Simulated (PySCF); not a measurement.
# Geometry relaxation, with input and output: GaBH6

The run: geometry relaxation of GaBH6 (H2Ga(BH4)). Method and program: PBE0-D3(BJ)/def2-TZVP geometry optimisation from the GFN2-xTB point and Hessian, gas phase (PySCF 2.14.0).

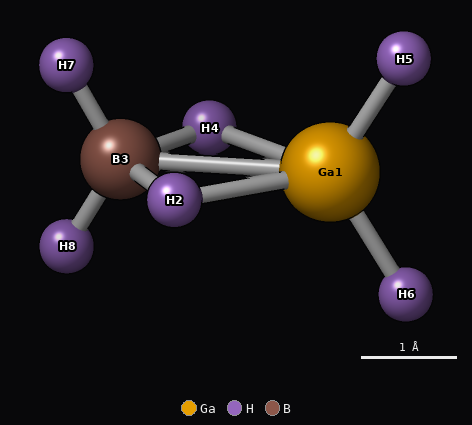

*The starting structure (ball-and-stick view, seen at a tilt; atoms are numbered from 1 in the order of the input). Sticks mark near contacts.*

Bond lengths as drawn: B–Ga 2.24 Å, B–H 1.18 to 1.30 Å and Ga–H 1.56 to 1.81 Å.

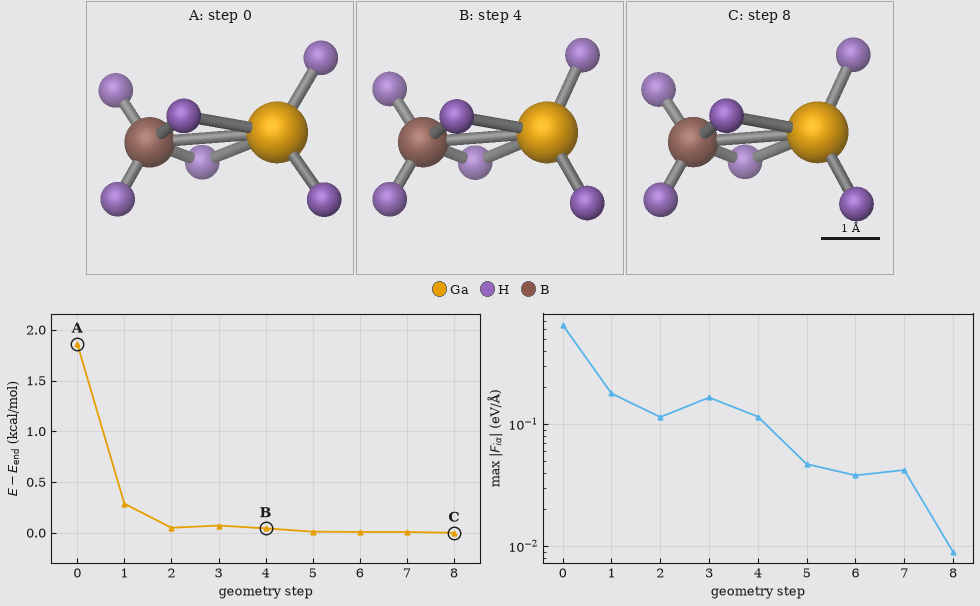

*Frames of the relaxation (ball-and-stick view, seen at a tilt) above the curves, on which the letters mark them (steps are counted from 0).*

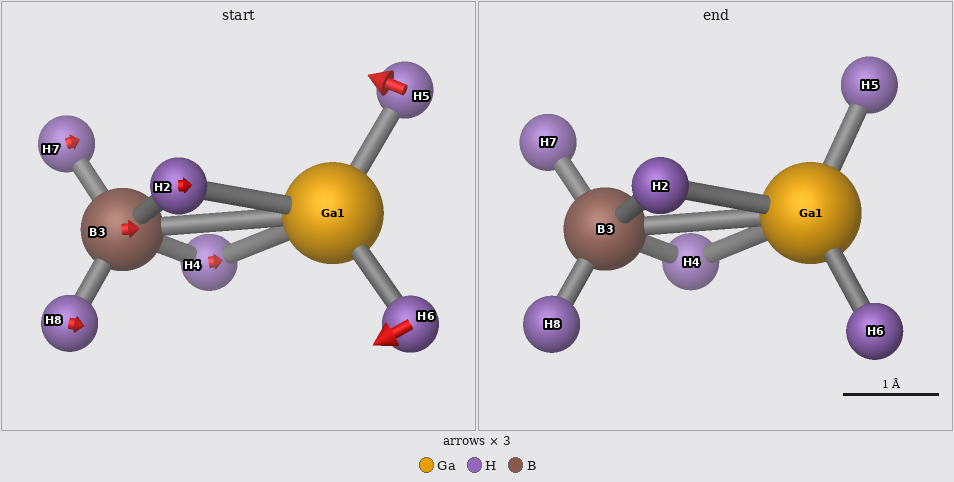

*Before (left) and after (right) the relaxation, at one scale (ball-and-stick view, seen at a tilt). The red arrows give the displacements, magnified 3 times.*

The energy falls by 1.86 kcal/mol in 8 geometry steps. Largest force component: 0.65 eV/Å at the start, 0.009 eV/Å at the end. The largest moves after the best rigid fit, 0.15 Å, are those of H5 and H6. Largest moves by element: H 0.15 Å, B 0.06 Å, Ga 0.01 Å. Distances before and after: Ga1–B3 2.242 → 2.188 Å, Ga1–H2 1.812 → 1.780 Å, B3–H7 1.178 → 1.195 Å, B3–H4 1.295 → 1.288 Å. Among the angles that change: H5–Ga1–H6 118.4° → 130.1°, B3–Ga1–H5 120.7° → 114.9°, H2–Ga1–H5 114.6° → 109.9°. (Atoms are counted from 1 in the order of the input.)

The input that produced these results follows, with the program's output.

**Input**
```
{"job": {"xc": "PBE0", "basis": "def2-TZVP", "kind": "refine"}, "charge": 0, "multiplicity": 1}
Ga    -0.704843     0.856794     0.319843
H      0.832715    -0.019512     0.710663
B      0.665213    -0.802876    -0.307240
H     -0.431955    -0.454144    -0.900895
H     -1.873367     0.589955     1.314512
H     -0.513699     2.302883    -0.226058
H      0.490239    -1.885666     0.122332
H      1.544755    -0.578021    -1.057722
```

The first line tells a small driver script what to run in PySCF; the rest is the geometry in Å.

Command:
```bash
OMP_NUM_THREADS=1 python <driver script> task.json out
```

**What the program printed**
```
step      E/eV     max force
  0    -53143.58912   0.8790
  1    -53143.65743   0.2288
  2    -53143.66772   0.1450
  3    -53143.66677   0.2284
  4    -53143.66796   0.1413
  5    -53143.66938   0.0662
  6    -53143.66949   0.0435
  7    -53143.66953   0.0582
  8    -53143.66988   0.0110
```

**Trajectory as extended XYZ (Å, eV, eV/Å), 9 frames, from step=0 to step=8**
```
8
Properties=species:S:1:pos:R:3:forces:R:3 step=0 energy=-53143.58912
Ga   -0.7048    0.8568    0.3198    0.1160  -0.1440  -0.0500
H     0.8327   -0.0195    0.7107   -0.0970   0.0730  -0.0090
B     0.6652   -0.8029   -0.3072   -0.5380   0.6490   0.2490
H    -0.4320   -0.4541   -0.9009   -0.0360   0.0900   0.0680
H    -1.8734    0.5900    1.3145    0.0840  -0.3280   0.0210
H    -0.5137    2.3029   -0.2261    0.2710  -0.0980  -0.1850
H     0.4902   -1.8857    0.1223   -0.0950  -0.3650   0.1740
H     1.5448   -0.5780   -1.0577    0.2950   0.1230  -0.2680
8
Properties=species:S:1:pos:R:3:forces:R:3 step=1 energy=-53143.65743
Ga   -0.6984    0.8470    0.3180   -0.1340   0.1780   0.0520
H     0.8086    0.0051    0.7245    0.0160  -0.0200  -0.0040
B     0.6357   -0.7679   -0.2938   -0.0040   0.0130   0.0030
H    -0.4597   -0.4340   -0.8870    0.0100  -0.0160  -0.0050
H    -1.8466    0.5118    1.3099    0.0290  -0.1520   0.0200
H    -0.4349    2.2612   -0.2715    0.1170  -0.0410  -0.0820
H     0.4785   -1.8719    0.1315   -0.0470  -0.0150   0.0390
H     1.5259   -0.5418   -1.0561    0.0130   0.0530  -0.0230
8
Properties=species:S:1:pos:R:3:forces:R:3 step=2 energy=-53143.66772
Ga   -0.7153    0.8711    0.3219    0.0130  -0.1140   0.0430
H     0.8161    0.0287    0.7128   -0.0380   0.0430  -0.0020
B     0.6288   -0.7554   -0.2897   -0.0340  -0.0190   0.0140
H    -0.4524   -0.4059   -0.8971   -0.0010   0.0270   0.0120
H    -1.8256    0.4147    1.3214    0.0880   0.0720  -0.0900
H    -0.4018    2.2622   -0.3006   -0.0250  -0.0390   0.0300
H     0.4307   -1.8468    0.1594    0.0150   0.0200  -0.0160
H     1.5286   -0.5592   -1.0527   -0.0170   0.0100   0.0100
8
Properties=species:S:1:pos:R:3:forces:R:3 step=3 energy=-53143.66677
Ga   -0.7133    0.8606    0.3306    0.1170   0.1060  -0.1650
H     0.7737   -0.0080    0.7505    0.0170  -0.0520  -0.0080
B     0.6231   -0.7596   -0.2892    0.0570   0.0760  -0.0250
H    -0.4878   -0.4490   -0.8608   -0.0140  -0.0010   0.0210
H    -1.8417    0.4843    1.3164   -0.0890  -0.0260   0.0780
H    -0.3480    2.2249   -0.3318   -0.0490  -0.0780   0.0620
H     0.5052   -1.8797    0.1120   -0.0120   0.0220   0.0050
H     1.4980   -0.4640   -1.0521   -0.0270  -0.0470   0.0330
8
Properties=species:S:1:pos:R:3:forces:R:3 step=4 energy=-53143.66796
Ga   -0.7045    0.8575    0.3197   -0.0610   0.0080   0.0450
H     0.8084    0.0285    0.7161    0.0380  -0.0270  -0.0050
B     0.6281   -0.7566   -0.2906   -0.0290   0.0030   0.0230
H    -0.4573   -0.4084   -0.8927    0.0210  -0.0320  -0.0260
H    -1.8193    0.4394    1.3091   -0.0540  -0.0390   0.0540
H    -0.4090    2.2460   -0.2892    0.0460   0.1150  -0.0680
H     0.4396   -1.8478    0.1543    0.0020  -0.0410   0.0090
H     1.5232   -0.5492   -1.0513    0.0370   0.0140  -0.0320
8
Properties=species:S:1:pos:R:3:forces:R:3 step=5 energy=-53143.66938
Ga   -0.7124    0.8641    0.3200   -0.0040  -0.0240   0.0440
H     0.8120    0.0190    0.7196   -0.0340   0.0460   0.0150
B     0.6288   -0.7561   -0.2885   -0.0040  -0.0360  -0.0200
H    -0.4582   -0.4149   -0.8896   -0.0030   0.0090   0.0010
H    -1.8303    0.4386    1.3174    0.0470   0.0180  -0.0430
H    -0.4001    2.2555   -0.2991   -0.0010  -0.0240   0.0050
H     0.4471   -1.8537    0.1490    0.0000   0.0030  -0.0010
H     1.5222   -0.5431   -1.0533   -0.0010   0.0100  -0.0010
8
Properties=species:S:1:pos:R:3:forces:R:3 step=6 energy=-53143.66949
Ga   -0.7082    0.8646    0.3267   -0.0230  -0.0200  -0.0310
H     0.7998    0.0214    0.7219    0.0230  -0.0290  -0.0130
B     0.6255   -0.7578   -0.2926    0.0140   0.0160   0.0380
H    -0.4615   -0.4212   -0.8902   -0.0260   0.0320   0.0110
H    -1.8286    0.4420    1.3173    0.0120   0.0090  -0.0100
H    -0.3924    2.2494   -0.3030   -0.0030  -0.0070   0.0070
H     0.4537   -1.8558    0.1467    0.0000  -0.0040   0.0010
H     1.5209   -0.5331   -1.0514    0.0040   0.0030  -0.0040
8
Properties=species:S:1:pos:R:3:forces:R:3 step=7 energy=-53143.66953
Ga   -0.7122    0.8603    0.3216    0.0390   0.0360  -0.0110
H     0.7978    0.0119    0.7310    0.0010  -0.0070   0.0010
B     0.6282   -0.7575   -0.2880   -0.0250   0.0330  -0.0170
H    -0.4702   -0.4214   -0.8774    0.0280  -0.0400  -0.0110
H    -1.8301    0.4539    1.3143   -0.0420  -0.0160   0.0370
H    -0.3832    2.2401   -0.3094   -0.0030   0.0100  -0.0010
H     0.4649   -1.8621    0.1365   -0.0030  -0.0100   0.0050
H     1.5139   -0.5158   -1.0531    0.0060  -0.0080  -0.0030
8
Properties=species:S:1:pos:R:3:forces:R:3 step=8 energy=-53143.66988
Ga   -0.7104    0.8626    0.3223   -0.0020  -0.0030   0.0060
H     0.8033    0.0168    0.7245   -0.0050   0.0070   0.0030
B     0.6273   -0.7568   -0.2896    0.0040  -0.0090  -0.0050
H    -0.4636   -0.4200   -0.8856   -0.0020   0.0030   0.0010
H    -1.8296    0.4461    1.3158    0.0030   0.0000  -0.0030
H    -0.3924    2.2480   -0.3031    0.0020   0.0010  -0.0020
H     0.4556   -1.8574    0.1440    0.0000   0.0020  -0.0010
H     1.5188   -0.5300   -1.0528   -0.0010   0.0000   0.0010
```

**Results in brief**

- outcome: converged
- total energy: −1952.993862 hartree
- hardware: 1 CPU thread, shared host
- wall time: 57 s
- peak memory: 0.49 GiB

Hardware used: one thread of Arm Neoverse N1. The machine was shared with other jobs.
